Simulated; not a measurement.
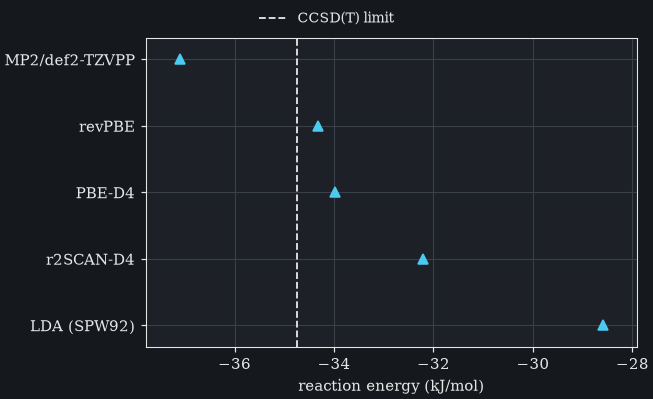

Electronic reaction energy of CH₅InO (C[O][InH2]) + ZnNH₃S ([NH2][Zn][SH]) → CH₅NSZn (C[S][Zn][NH2]) + InH₃O ([OH][InH2]) (SMILES in brackets) at several levels (functionals in def2-TZVPP unless a basis is named), isolated molecules at PBE0-D4 triple-zeta geometries, minima by their frequencies, no zero-point or thermal terms. The line is frozen-core CCSD(T) at the basis limit (MP2 extrapolated from triple and quadruple zeta, plus CCSD(T) less MP2 in a smaller set). Choice of cores on heavy atoms: Zn/Cu 3s3p. No dispersion term is added to revPBE. The distance of MP2/def2-TZVPP to the limit includes basis error. Core potentials past Kr. The limit lies 4.8 kJ/mol from CCSD(T)/def2-TZVPP, so the line itself is uncertain by a part of that.

> What do zero-point energy and temperature add?

Zero-point change 5.2 kJ/mol; at 298.15 K and 1 bar the CCSD(T) limit plus thermal terms gives an enthalpy of reaction of −29.8 and a free energy of −30.0 kJ/mol (harmonic PBE0-D4 modes, ideal gas).

> What range do the values span, the line included?

From −37.1 kJ/mol (MP2/def2-TZVPP) to −28.6 kJ/mol (LDA (SPW92)).

Note: no scalar relativity up to krypton; outer-core shells are correlated without core-valence functions, which makes the correlated values less sure; spin-orbit coupling is left out, and with In it can shift these values; one conformer of each flexible molecule.
